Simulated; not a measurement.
# Electron bands of 1T-GeCl₂ monolayer in an electric field

1T-GeCl₂ monolayer, with a = 3.886 Å in the plane. Computed with PBE (a plane-wave cutoff of 420 eV and 18 × 18 × 1 k-points). The field stands at right angles to the layer. Each panel has its zero at its own valence-band top.

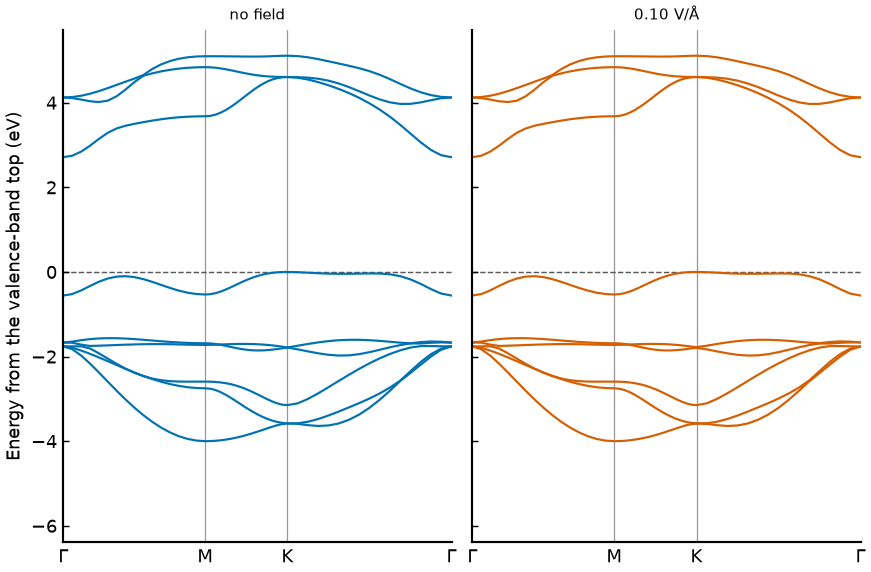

```
   field  gap on the path (eV)  smallest vertical gap (eV)  valence top  conduction bottom
no field                  2.71                        3.27            K                  Γ
0.10 V/Å                  2.71                        3.27            K                  Γ
```

The gap on this path changes by less than 0.01 eV. Gaps from PBE tend to fall short of measured ones, often by a third or more. The run leaves out spin–orbit coupling, which splits some of these bands by up to a few tenths of an eV.

Run times and hardware (PBE-D3(BJ), GeCl2, 3 atoms, k-mesh 18×18×1, cutoff 420 eV), all on 2 threads of Arm Neoverse V2, shared host:

| run | wall time |
| --- | --- |
| SCF, bands and DOS | 11 s |
| SCF and bands | 12 s |
